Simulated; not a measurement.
# Which band structure is which?

PbF₂, PbCl₂ and PbI₂ in single layers of one structure, each from a PBE calculation by the program. They differ in one element alone, F, Cl and I, which stand in one column of the periodic table. Each panel has its zero at its own valence-band top.

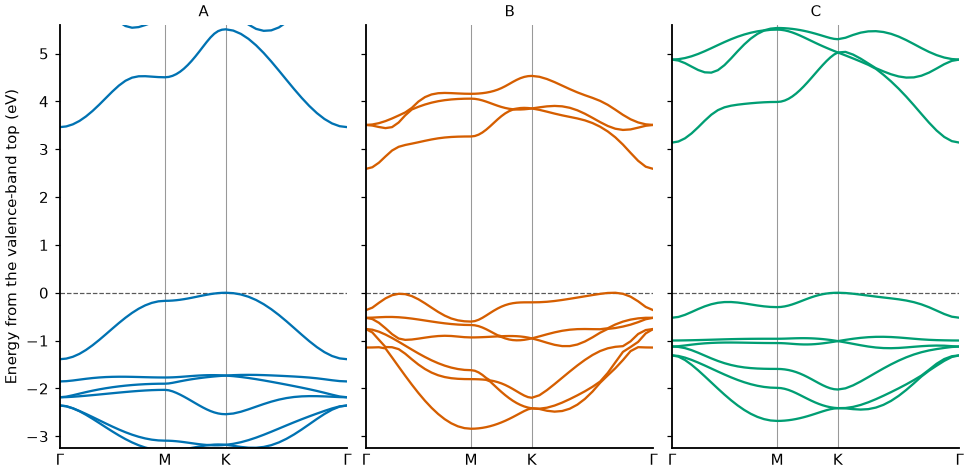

**Which panel shows which compound? The gap falls down the column in these runs.**

A is PbF₂, B is PbI₂ and C is PbCl₂.

| compound | a (Å) | gap on the path (eV) | kind | valence top | conduction bottom |
| --- | --- | --- | --- | --- | --- |
| PbF₂ | 3.97 | 3.46 | indirect | K | Γ |
| PbCl₂ | 4.37 | 3.14 | indirect | K | Γ |
| PbI₂ | 4.55 | 2.59 | indirect | between Γ and K (about 31 % of the way from Γ) | Γ |

All three gaps are indirect on this path. Spin–orbit coupling is left out, which matters most for the heaviest of them.

Measured cost of the runs behind these results (SCF, bands and DOS, 3 atoms, cutoff 420 eV), on shared hosts:

| level | formula | k-mesh | hardware | wall time |
| --- | --- | --- | --- | --- |
| PBE-D3(BJ) | PbF2 | 18×18×1 | 2 threads of Arm Neoverse V1 | 15 s |
| PBE-D4 | PbCl2 | 18×18×1 | 2 threads of Arm Neoverse V2 | 24 s |
| PBE-D3(BJ) | PbI2 | 12×12×1 | 2 threads of Arm Neoverse V2 | 26 s |
